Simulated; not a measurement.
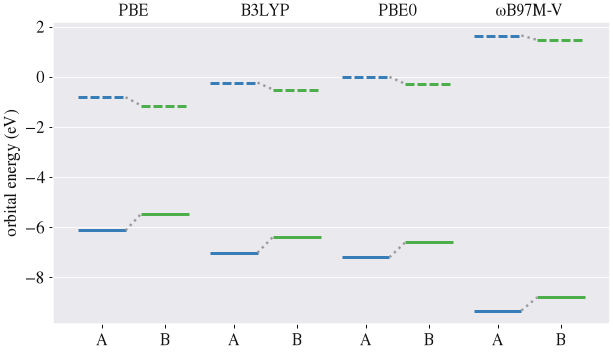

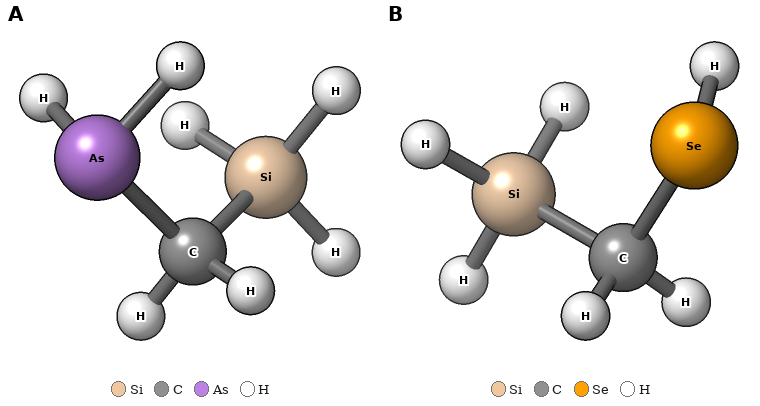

One change: A, CH₇AsSi (SMILES [SiH3]C[AsH2]), becomes B, CH₆SeSi (SMILES [SiH3]C[SeH]). AsH₂ on C is replaced by SeH. HOMO (solid) and LUMO (dashed) computed in def2-TZVPP at PBE0-D4/def2-TZVP geometries, both minima by their frequencies, gas phase. Empty levels above zero depend strongly on the basis.

Q: What does the change do to HOMO and LUMO?

A: PBE: the HOMO rises by 0.67 eV, the LUMO falls by 0.34 eV, and the separation goes from 5.31 to 4.30 eV. B3LYP: the HOMO rises by 0.64 eV, the LUMO falls by 0.28 eV, and the separation goes from 6.78 to 5.86 eV. PBE0: the HOMO rises by 0.59 eV, the LUMO falls by 0.27 eV, and the separation goes from 7.19 to 6.32 eV. ωB97M-V: the HOMO rises by 0.53 eV, the LUMO falls by 0.18 eV, and the separation goes from 10.96 to 10.26 eV.

Q: Do the functionals agree on the effect?

A: They agree on the direction for both levels; the HOMO shift lies between 0.53 and 0.67 eV and the LUMO shift between −0.34 and −0.18 eV, while the separations themselves differ by up to 6.0 eV between functionals.
